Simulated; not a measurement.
# Single-point calculation, with input and output: Pt₂Se

- system: Pt₂Se (I4/mmm, 3 atoms in the cell)
- method: DFT PBE, scalar-relativistic, plane waves, PAW, spin-polarised

The structure was built on a prototype by a generator; it need not be a known phase. It belongs to a series of runs on one base structure; here: MoSi2 (C11b) type (I4/mmm, No. 139). Figures and captions count atoms from 1; the log counts them from 0 in places.

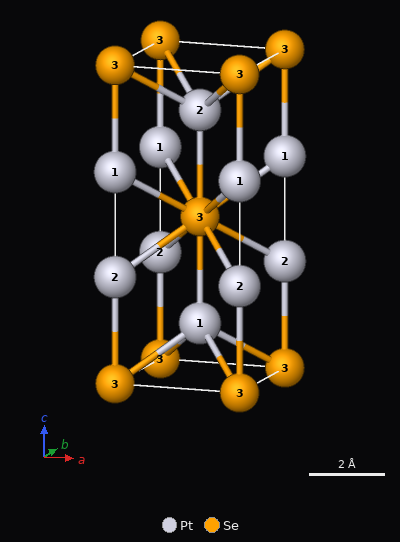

**Figure 1.** The structure as given in the input (ball-and-stick view of the cell 2 times as large as that of the calculation, set on its symmetry axes, seen slightly off an axis; atoms are numbered from 1 in the order of the input).

### Input
```yaml
crystal:
  lattice:
    - [-1.7713581773, 1.7713581773, 4.3453630287]
    - [1.7713581773, -1.7713581773, 4.3453630287]
    - [1.7713581773, 1.7713581773, -4.3453630287]
  atoms:
    - { symbol: Pt, position: [0.665, 0.665, 0.0], spin: 1.0 }
    - { symbol: Pt, position: [0.335, 0.335, 0.0], spin: 1.0 }
    - { symbol: Se, position: [0.0, 0.0, 0.0] }
basis:
  ecutwfc: 420
kpoints:
  mp_grid: { grid: [8, 8, 8] }
hamiltonian:
  xc: pbe
scf:
  occupations: { method: gaussian, width: 0.1 }
  lower_state_search: "off"
output:
  forces: true
  stress: true
  eigenvalues: true
  populations: true
magnetization:
  spin_polarized: true
```

Launch command:
```bash
dft run input.yaml --threads 1 --pin off --max-ram 2560MiB --backend cpu --events-out ev --progress --plain --runs-dir out
```

### The program's output
```
basis.fft_grid_basis auto: the FFT boxes are laid along the combinations [[1, 0, 1], [0, 1, 1], [0, 0, 1]] of the cell's own vectors, 3.543, 3.543 and 5.016 Å long. The dense box has 24×24×36 points. Along the cell's own vectors, as sized, it would have 36×36×36, 2.25 times as many. Of the 16 symmetry operations that the crystal satisfies within crystal.symmetry.tolerance (time reversal apart; of a slab, those that keep its plane) the dense box along the cell's own vectors carries 16, and the one as laid loses 12 of those. basis.fft_grid_basis: typed keeps the cell's own vectors: state it where this run's energies or levels are differenced outside the engine with another run's, or held beside a run that keeps those vectors.
Engine: dft, aarch64-unknown-linux-gnu
Pseudopotentials: kind: paw
Pseudopotential: Pt, paw, valence charge 18, recommended cutoff 420 eV (normal), Pt.paw
Pseudopotential: Se, paw, valence charge 16, recommended cutoff 420 eV (normal), Se.paw
Functional definition: PBE
  parameter kappa = 0.804
  parameter beta = 0.06672455060314922
  exchange = pbe_x(kappa = kappa, mu = beta*pi^2/3)
  correlation = pbe_c(beta = beta)
Crystal: 3 atoms, lattice volume = 54.538 Å³
Basis set: ecut = 420 eV, 1079 PW (Γ), FFT grids on a1+a3, a2+a3, a3, exchange–correlation on 48×48×72 points (8 copies of the dense FFT grid, shifted against one another)
Bands: 33, of which v1, the nominal top of the filled ones, is band 26 counted from 1 (25 counted from 0)
Symmetry: 16 space group operations
Space group: I4/mmm (ITA 139), of the structure as read, at distance tolerance 3.8e-5 Å
Magnetic group: BNS 139.531 (UNI 1191), of the structure as read, at distance tolerance 3.8e-5 Å
k-points: 59 of 512
Non-local potential: Pt, projectors of the file, l = 0: 3, l = 1: 2, l = 2: 2, l = 3: 1
Non-local potential: Se, projectors of the file, l = 0: 2, l = 1: 2, l = 2: 3, l = 3: 1
PAW form: soft (Blöchl's): semilocal exchange-correlation on the pseudo side does not see the compensation charge
PAW one-centre angular grid: Pt, 590 points (default); XC on 64 Gauss nodes
PAW one-centre angular grid: Se, 590 points (default); XC on 64 Gauss nodes
Initial density: superposition of atomic densities (chi_scale 0.1, normalization cell)
Starting moments: Σ|m| = 2 μB on 2 of 3 sites
Initial wavefunctions: pseudopotential atomic-orbital guess
Functional: x = pbe(κ = 0.804, μ = 0.2195149727645171), c = pbe(β = 0.06672455060314922)
iter 1 solved again at ethr=2.78e-3 eV; its pass at ethr=3.10e-3 eV (dr2=1.44e0 eV) is discarded
SCF iter   1: F=—  HF=-30514.330870 eV  |F-HF|=—  |Δ(HF+E_count)|=         —  Δρ=5.67e-2 (↑5.67e-2 ↓2.72e-2)  dr2=1.45e0  dr2_m=6.57e-1  M=0.507 μB ∫|m|=0.535 μB  β_m=0.30  ethr=2.78e-3  ⟨swp⟩=1.0  Hψ=18888  notcnv=0
preconditioner: auto → Kerker (q_TF=auto, 2.707 Å⁻¹)  [metal: Δε(μ)=0.030 eV  Ē_g=9.074 eV  σ=0.100 eV  W_gap=0.17  n_scr=14 (ndim 8)  ℏωp=25.6 eV  f_vac=0.000  D(μ)=3.40/eV (n_scr^D=32)]
spin=Collinear: Kerker preconditioning applied to the charge; magnetization (m = ρ↑ − ρ↓) channel mixes plain (no charge-response kernel on spin).
SCF iter   2: F=—  HF=-30514.189361 eV  |F-HF|=—  |Δ(HF+E_count)|=   1.42e-1  Δρ=3.99e-2 (↑3.99e-2 ↓2.38e-2)  dr2=5.29e-1  dr2_m=4.10e-1  M=0.346 μB ∫|m|=0.363 μB  β_m=0.30  ethr=2.78e-3  ⟨swp⟩=1.9  Hψ=4375  notcnv=0
SCF iter   3: F=—  HF=-30514.118397 eV  |F-HF|=—  |Δ(HF+E_count)|=   7.10e-2  Δρ=2.36e-2 (↑2.24e-2 ↓2.36e-2)  dr2=1.02e-1  dr2_m=2.46e-1  M=0.252 μB ∫|m|=0.261 μB  β_m=0.30  ethr=1.02e-3  ⟨swp⟩=2.2  Hψ=6159  notcnv=0  defer=172
SCF iter   4: F=—  HF=-30514.133948 eV  |F-HF|=—  |Δ(HF+E_count)|=   1.56e-2  Δρ=1.72e-2 (↑1.61e-2 ↓1.72e-2)  dr2=4.63e-3  dr2_m=1.38e-1  M=0.202 μB ∫|m|=0.211 μB  β_m=0.30  ethr=1.96e-4  ⟨swp⟩=2.0  Hψ=5729  notcnv=0  defer=236
SCF iter   5: F=—  HF=-30514.151614 eV  |F-HF|=—  |Δ(HF+E_count)|=   1.77e-2  Δρ=1.27e-2 (↑1.25e-2 ↓1.27e-2)  dr2=1.40e-3  dr2_m=7.89e-2  M=0.158 μB ∫|m|=0.167 μB  β_m=0.30  ethr=8.90e-6  ⟨swp⟩=2.0  Hψ=4985  notcnv=0  defer=236
SCF iter   6: F=—  HF=-30514.162562 eV  |F-HF|=—  |Δ(HF+E_count)|=   1.09e-2  Δρ=9.78e-3 (↑9.78e-3 ↓9.33e-3)  dr2=2.63e-4  dr2_m=4.56e-2  M=0.124 μB ∫|m|=0.131 μB  β_m=0.30  ethr=2.68e-6  ⟨swp⟩=2.0  Hψ=6016  notcnv=0  defer=236
SCF iter   7: F=—  HF=-30514.168871 eV  |F-HF|=—  |Δ(HF+E_count)|=   6.31e-3  Δρ=7.33e-3 (↑7.26e-3 ↓7.33e-3)  dr2=5.28e-5  dr2_m=2.66e-2  M=0.096 μB ∫|m|=0.103 μB  β_m=0.30  ethr=5.06e-7  ⟨swp⟩=2.1  Hψ=5827  notcnv=0  defer=236
Mixer restart at iter 7: flushing history
spin-set hold released at iteration 7 (site moments contracting): the magnetisation degrees of freedom join the quasi-Newton model from the next iteration; the mixer history was flushed
SCF iter   8: F=—  HF=-30514.172727 eV  |F-HF|=—  |Δ(HF+E_count)|=   3.86e-3  Δρ=5.59e-3 (↑5.56e-3 ↓5.59e-3)  dr2=3.26e-5  dr2_m=1.55e-2  M=0.075 μB ∫|m|=0.081 μB  β_m=0.65  ethr=1.02e-7  ⟨swp⟩=2.0  Hψ=5811  notcnv=0  defer=236
SCF iter   9: F=—  HF=-30514.178525 eV  |F-HF|=—  |Δ(HF+E_count)|=   5.80e-3  Δρ=2.48e-4 (↑2.40e-4 ↓2.48e-4)  dr2=3.20e-6  dr2_m=2.95e-5  M=0.004 μB ∫|m|=0.006 μB  β_m=0.74  ethr=6.28e-8  ⟨swp⟩=3.0  Hψ=7832  notcnv=0  defer=236
SCF iter  10: F=—  HF=-30514.178548 eV  |F-HF|=—  |Δ(HF+E_count)|=   2.29e-5  Δρ=9.78e-5 (↑9.78e-5 ↓8.94e-5)  dr2=1.15e-6  dr2_m=4.19e-6  M=0.002 μB ∫|m|=0.003 μB  β_m=0.85  ethr=6.15e-9  ⟨swp⟩=2.0  Hψ=6764  notcnv=0  defer=236
SCF iter  11: F=—  HF=-30514.178553 eV  |F-HF|=—  |Δ(HF+E_count)|=   4.68e-6  Δρ=2.71e-5 (↑1.93e-5 ↓2.71e-5)  dr2=1.10e-6  dr2_m=1.59e-7  M=0.000 μB ∫|m|=0.001 μB  β_m=0.74  ethr=2.22e-9  ⟨swp⟩=2.0  Hψ=6744  notcnv=0  defer=236
iter 12 did not close the SCF: its close was put off for a magnetic moment that had not settled (scf_convergence_deferred on its scf_iter line)
SCF iter  12: F=-30514.178553 eV  HF=-30514.178553 eV  |F-HF|=5.59e-9  |Δ(HF+E_count)|=   3.36e-7  Δρ=4.87e-6 (↑4.87e-6 ↓4.17e-6)  dr2=4.32e-8  dr2_m=4.72e-9  M=0.000 μB ∫|m|=0.000 μB  β_m=0.87  ethr=1.92e-10  ⟨swp⟩=6.6  Hψ=17134  notcnv=0
iter 13 did not close the SCF: its close was put off for a magnetic moment that had not settled (scf_convergence_deferred on its scf_iter line)
SCF iter  13: F=-30514.178553 eV  HF=-30514.178553 eV  |F-HF|=4.47e-9  |Δ(HF+E_count)|=   1.02e-8  Δρ=1.72e-6 (↑1.72e-6 ↓1.48e-6)  dr2=8.94e-9  dr2_m=2.26e-10  M=-0.000 μB ∫|m|=0.000 μB  β_m=0.90  ethr=8.30e-11  ⟨swp⟩=1.9  Hψ=11379  notcnv=0
iter 14 did not close the SCF: its close was put off for a magnetic moment that had not settled (scf_convergence_deferred on its scf_iter line)
SCF iter  14: F=-30514.178553 eV  HF=-30514.178553 eV  |F-HF|=5.82e-11  |Δ(HF+E_count)|=  8.33e-10  Δρ=4.86e-7 (↑4.00e-7 ↓4.86e-7)  dr2=2.21e-10  dr2_m=7.31e-11  M=-0.000 μB ∫|m|=0.000 μB  β_m=0.95  ethr=1.72e-11  ⟨swp⟩=1.6  Hψ=10362  notcnv=0
SCF iter  15: F=-30514.178553 eV  HF=-30514.178553 eV  |F-HF|=7.28e-12  |Δ(HF+E_count)|=  1.93e-10  Δρ=7.05e-8 (↑7.04e-8 ↓7.05e-8)  dr2=1.76e-12  dr2_m=2.13e-12  M=-0.000 μB ∫|m|=0.000 μB  ethr=1.00e-12  ⟨swp⟩=1.0  Hψ=9353  notcnv=0
WARN: the starting moments were not kept: the SCF closed with an absolute magnetisation of 2.1e-6 μB, where they sum to 2 μB in size (2 sites). That is at most 0.1 of that sum. Measured as dr2_m measures the in/out step, that magnetisation stands 4.6e-13 eV from none, at or under the dr2_threshold of 1.0e-7 eV: it is no larger than a step whose dr2_m would equal this threshold. The system may hold no moment; this SCF shows only that its start led to no more than that. To try another start: raise the starting moments (crystal.atoms[].spin, magnetization.per_species, magnetization.initial_magnetization, or on a non-collinear deck that types none of these the spinor_matrix: blocks that start its atoms; where the total moment is fixed, keep their sum and leave initial_magnetization as it is; typed ones take the place of any that the run laid by itself, positive ones on a crystal's lanthanoids without a Hubbard term where scf.initial_density.shell_occupations: [] is typed) or, if the notice of its spin-set hold's release reads "site moments contracting" or "site moments show no strong build", lengthen the hold (scf.mixing.spin_hold: { on: { confirm: 4 } }). Each may lead to a state that holds a moment. A second SCF, from the converged charge density, with the starting moments and any scf.initial_density.shell_occupations laid on it anew, would have followed, and was not run: the deck does not ask for one (magnetization.retry_lost_moments is false, the default). To let it run, set magnetization.retry_lost_moments: true and run the deck again, where that key's refused combinations let it; where memory then withholds it, that run's warning says so.
SCF 1 converged in 15 iterations: F = -30514.178553 eV  dr2 = 1.76e-12
  greatest PAW one-centre occupation: 1.000 electrons in one spin orbital (limit 2), on the Pt atom at site 1 (counted from 0), in its partial waves of l = 0
```

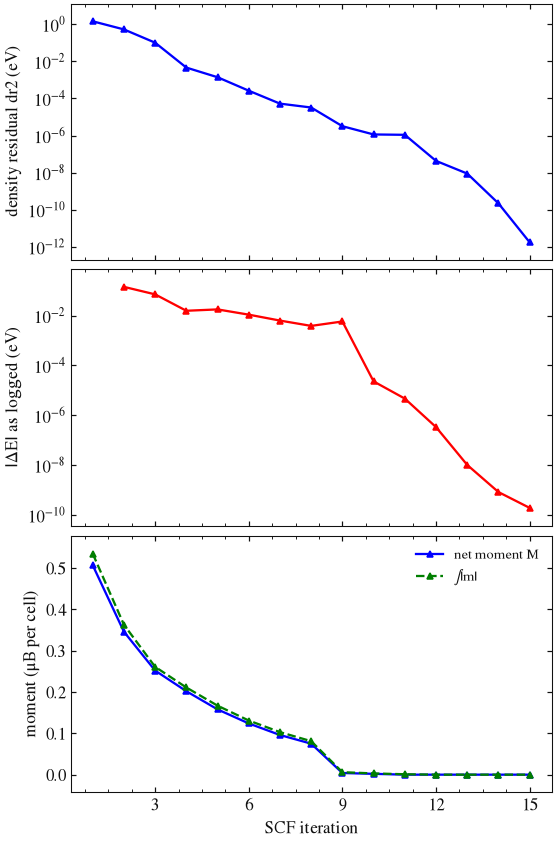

**Figure 2.** Convergence of the self-consistent field: density residual dr2, size of the energy change and magnetic moment against the SCF iteration. The residual falls at every step. The net moment goes from 0.5 to 0.0 μB per cell, and ∫|m| falls to zero.

```
SCF converged after 15 iterations
Magnetization: -0.0000 μB (26.0000 up, 26.0000 down)
Absolute magnetization: 0.0000 μB (∫|ρ↑−ρ↓|, with the PAW one-centre terms)
Spin contamination: 0.0000 ħ² per cell (⟨S²⟩ above its minimum at these occupations)
Per-site moments (μB) at R_I (Å): [(-2.3234042502586094e-8, 1.183025084563575), (-2.3234042545900457e-8, 1.183025084563575), (-7.403305836468768e-7, 1.1906674394492065)]
Free energy (F): -30514.178553 eV
Harris-Foulkes:  -30514.178553 eV  (|F-HF|=7.28e-12)
Internal energy: -30514.166641 eV  (E = F + TS)
E sigma→0 (E₀):  -30514.172597 eV
Entropy (-TS):   -0.011912 eV (-3.971 meV/atom)
Fermi energy:    16.563162 eV
--- Per-component energies (eV) ---
  E_band       = -734.580736
  E_kinetic    = 1387.744118
  E_local      = -5405.377648  (includes V_loc(G=0)·N_el)
  E_nonlocal   = -189.664202
  E_hartree    = 2267.228805
  E_xc         = -623.741535
  E_vxc        = -698.460791  (∫ρ·V_xc dr)
  E_paw        = -20822.409432  (= ΣΔE_a)
  E_vpaw       = -363.279579  (= ΣTr[D̂ρ^β])
  E_aug_tail   = -0.000257  (compensation charges beyond the density's cutoff)
  E_ewald      = -7127.946490
  E_smearing   = -0.011912  (= −TS)
  E_closure    = 0.000000  (closes the sum)
  Σ components = -30514.178553   (vs F -30514.178553, Δ=0.00e0)
--- Forces (eV/Å), atoms counted from 1 ---
  atom   1  Pt     0.00000000     0.00000000     0.25137057
  atom   2  Pt     0.00000000    -0.00000000    -0.25137057
  atom   3  Se    -0.00000000     0.00000000    -0.00000000
  max |Σ_I F_I| component: 3.47e-18 eV/Å
--- Stress (GPa, compression-positive) ---
      -12.488279      -0.000000       0.000000
       -0.000000     -12.488279       0.000000
        0.000000       0.000000     -10.502556
  P = ⅓ Tr σ = -11.8264 GPa (-118.264 kbar)
--- Band table (eV; the first three rows and the last of 118) ---
  k-point 0 ↑: bands = ["-80.9929", "-80.9787", "-35.3471", "-35.2462", "-35.2462", "-35.2052", "-35.1625", "-35.1625", "-32.4544", "-32.4411", "-32.4411", "-32.4063", "-32.4032", "1.9640", "10.7527", "12.7045", "12.7815", "12.8018", "12.8018", "13.8070", "14.1694", "14.4794", "14.4794", "14.5182", "16.0243", "17.6921", "17.8356", "17.8356", "20.6016", "23.2506", "23.7418", "23.7418", "24.4385"]
  k-point 1 ↑: bands = ["-80.9920", "-80.9794", "-35.3463", "-35.2497", "-35.2479", "-35.1936", "-35.1761", "-35.1624", "-32.4543", "-32.4413", "-32.4412", "-32.4060", "-32.4032", "2.1724", "10.9864", "11.4617", "12.2310", "12.9286", "13.4754", "13.9297", "14.2137", "14.5071", "14.9568", "15.1847", "16.0593", "16.4350", "17.6553", "17.8418", "21.3184", "21.9425", "23.0744", "24.9110", "27.0738"]
  k-point 2 ↑: bands = ["-80.9900", "-80.9812", "-35.3420", "-35.2582", "-35.2448", "-35.2109", "-35.1731", "-35.1620", "-32.4542", "-32.4415", "-32.4412", "-32.4052", "-32.4033", "2.6685", "11.0188", "11.3983", "11.4656", "13.2826", "13.3888", "13.5404", "13.6079", "14.5284", "14.6713", "15.4156", "16.1827", "17.8323", "17.8656", "18.0180", "20.8226", "21.4695", "22.1807", "25.6296", "26.5176"]
  k-point 58 ↓: bands = ["-80.9895", "-80.9821", "-35.2924", "-35.2604", "-35.2538", "-35.2538", "-35.1548", "-35.1548", "-32.4548", "-32.4412", "-32.4412", "-32.4063", "-32.4032", "2.3294", "9.0103", "12.4095", "12.4579", "13.1008", "13.1008", "13.9810", "15.0903", "15.4293", "15.4293", "15.5687", "15.5687", "15.7712", "15.8816", "17.9493", "19.6874", "24.4744", "27.1437", "27.1437", "27.9558"]
--- Löwdin populations: 3 sites ---
  site symbol       q [e]    m [muB]
     0     Pt     17.8549     0.0000
     1     Pt     17.8549     0.0000
     2     Se     16.0135    -0.0000
  spilling = 0.005322 (of n_electrons = 52.000000)
```

### File populations.tsv
```
# site	symbol	l	j	q_up	q_dn
# orbitals = lowdin
# n_electrons = 52.000000
# spilling = 0.005322
0	Pt	0_5S	-	0.995844	0.995844
0	Pt	0_6S	-	0.413943	0.413943
0	Pt	1_5P	-	2.998989	2.998989
0	Pt	2_5D	-	4.518666	4.518666
1	Pt	0_5S	-	0.995844	0.995844
1	Pt	0_6S	-	0.413943	0.413943
1	Pt	1_5P	-	2.998989	2.998989
1	Pt	2_5D	-	4.518666	4.518666
2	Se	0_4S	-	0.975580	0.975580
2	Se	1_4P	-	2.031201	2.031202
2	Se	2_3D	-	4.999970	4.999970
```

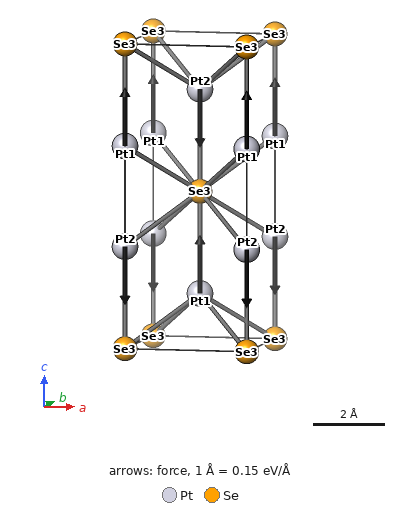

**Figure 3.** Forces on the atoms as black arrows (ball-and-stick view of the cell 2 times as large as that of the calculation, set on its symmetry axes, seen slightly off an axis; atoms are numbered from 1 in the order of the input). The largest act on Pt1, Pt2 (0.25 eV/Å). The geometry is not a stationary point of this energy.

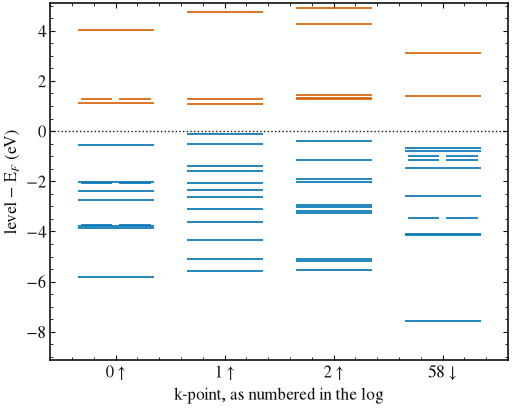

**Figure 4.** Kohn–Sham levels near the Fermi level (dotted) at the few k-points that the log prints; levels within 0.02 eV of each other stand side by side. The system is metallic on the full mesh.

### Results in brief

| quantity | value |
| --- | --- |
| outcome | converged |
| space group (tolerance 0.01 Å) | I4/mmm (139) |
| electrons treated | 52 |
| free energy | −30514.1786 eV |
| Fermi energy | 16.563 eV |
| gap on the k-point mesh | none (metallic) |
| net moment of the cell | 0.00 μB |
| integrated absolute moment | 0.00 μB |
| pressure | −11.83 GPa |
| largest force (length of the vector) | 0.251 eV/Å |
| hardware | 1 thread of Arm Neoverse V1, 24 GiB of memory available, shared host |
| wall time | 22 s |
| peak memory | 0.41 GiB |

The program warns: some starting moments were not kept. Spin–orbit coupling is left out, which matters for Pt. The cell is under a tension of 11.8 GPa at this level, so it is not at its equilibrium volume.
